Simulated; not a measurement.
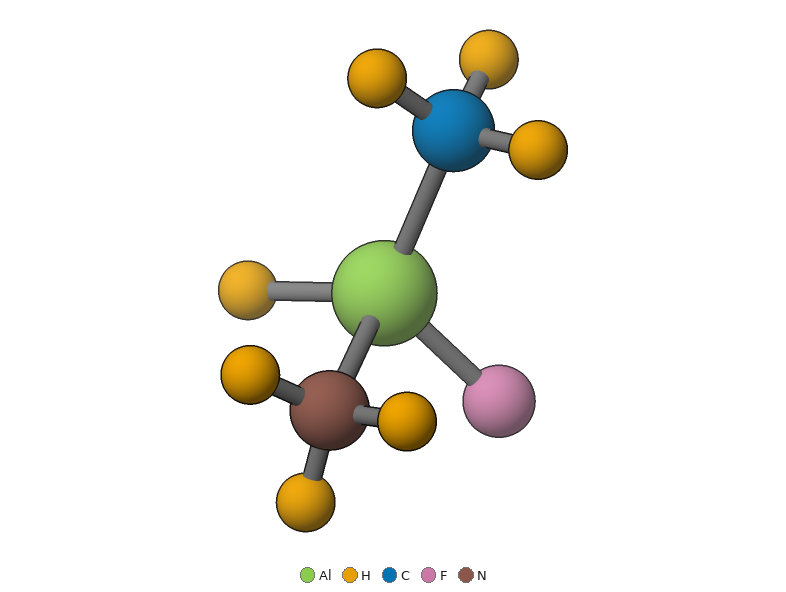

The picture shows a molecular structure as a ball-and-stick model. Every bond is drawn as one stick, whatever its order.

The computed structure is the end point of a PBE0-D4/def2-TZVP optimisation.

What does the picture show?

It has 11 atoms: 1 carbon, 7 hydrogen, 1 aluminium, 1 fluorine and 1 nitrogen (CH₇AlFN). The point group is C1. Coordination, clear cases only: 1 C tetrahedral; 1 N tetrahedral.

More results for the same structure follow; atom numbers are the same in all pictures, views and colours differ.

### Charges

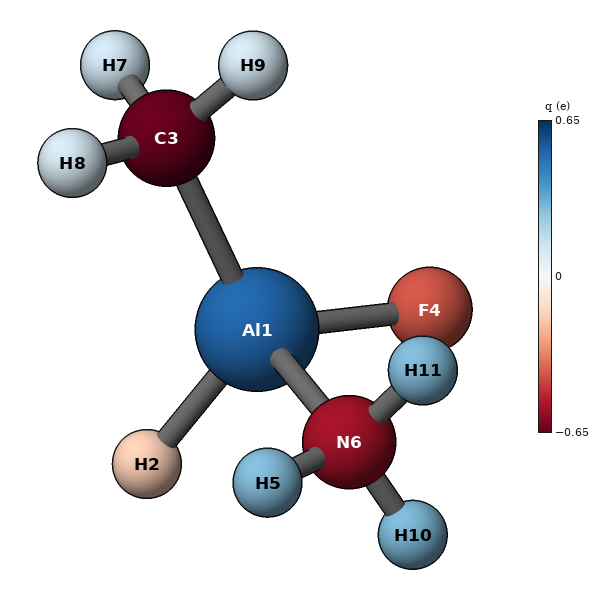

Atoms are coloured by their Mulliken charges. Properties computed with RKS PBE0-D4/def2-TZVP.

Question: Which atom carries the highest charge (most positive or least negative)?

Answer: Al1 (0.51 e).

Question: And the lowest?

Answer: C3 (−0.64 e).

Give the Mulliken charges atom by atom.

```json
{"atom": "Al1", "value (e)": "0.51"}
{"atom": "H2", "value (e)": "−0.16"}
{"atom": "C3", "value (e)": "−0.64"}
{"atom": "F4", "value (e)": "−0.40"}
{"atom": "H5", "value (e)": "0.28"}
{"atom": "N6", "value (e)": "−0.54"}
{"atom": "H7", "value (e)": "0.14"}
{"atom": "H8", "value (e)": "0.12"}
{"atom": "H9", "value (e)": "0.12"}
{"atom": "H10", "value (e)": "0.29"}
{"atom": "H11", "value (e)": "0.28"}
```

### Dipole moment

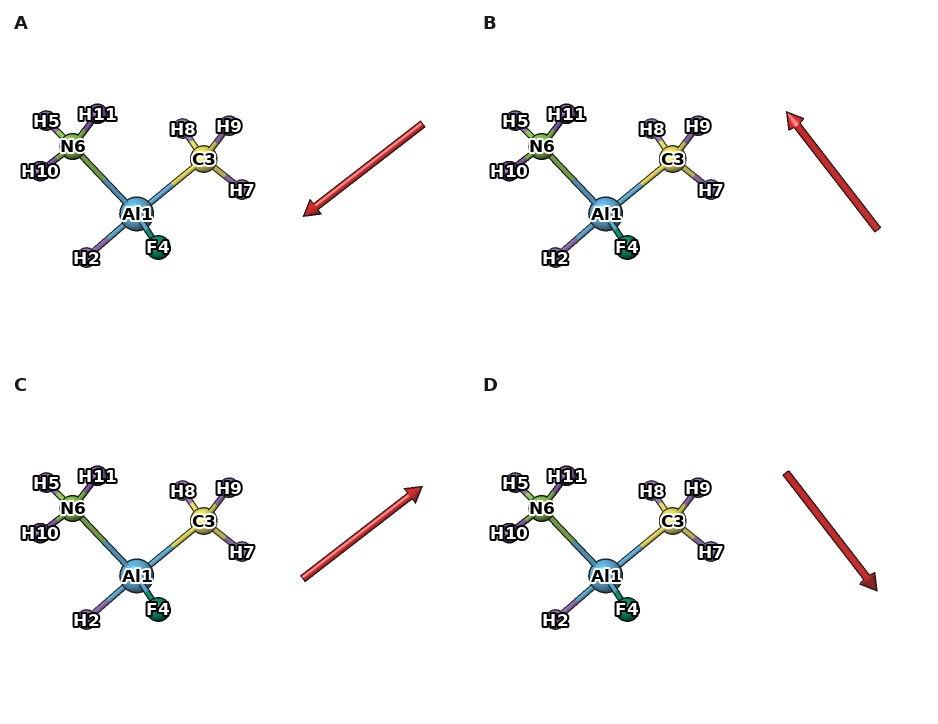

The same molecule four times, each with an arrow. Properties computed with RKS PBE0-D4/def2-TZVP.

Question: Which arrow points along the dipole moment, from the negative to the positive end?

Answer: B. The dipole moment is 5.53 D; it points from the side of H7 to the side of H5 (the outermost atoms at the two ends).

### Vibrations

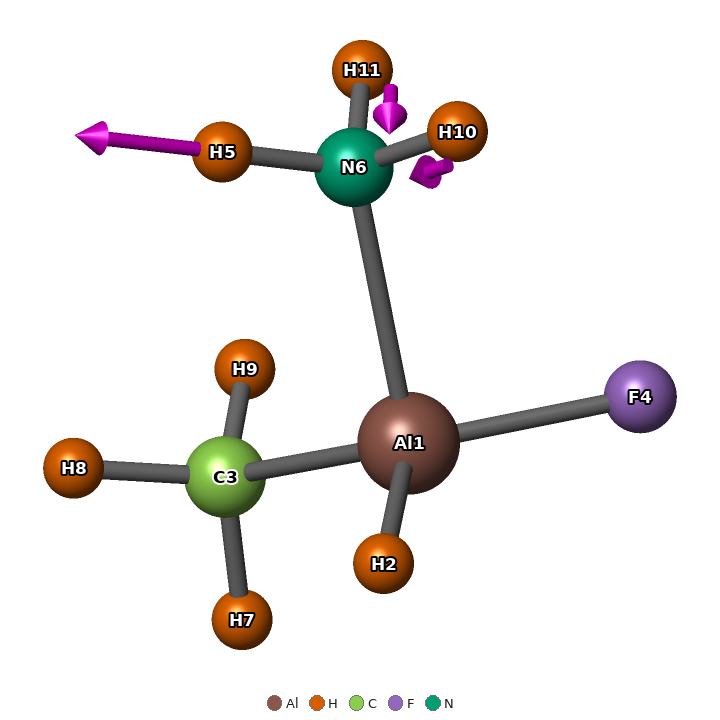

The arrows show one normal mode. Harmonic vibrations computed with RKS PBE0-D4/def2-TZVP at a stationary point of the same level.

Question: What kind of motion is it?

Answer: Mostly out-of-phase stretching of 2 N–H bonds.

Question: Estimate its harmonic wavenumber.

Answer: 3608 cm⁻¹; it is mode 27 of 27 counted from the lowest.

Mulliken values depend strongly on the basis set and can even reverse the polarity of a bond.

Wall times with 11 atoms in the input: PBE0-D4/def2-TZVP, 96 s; PBE0-D4/def2-TZVP vibrational analysis, 2.1 min. They ran on 4 threads of Intel Xeon at 2.7 GHz. Launch command: `dft run in.yaml --threads 4 --pin off --events-out ev --progress --plain --max-ram 9574MiB`. This isn't a like-for-like benchmark. The hosts were shared, so the times are rough. The program was a development build.
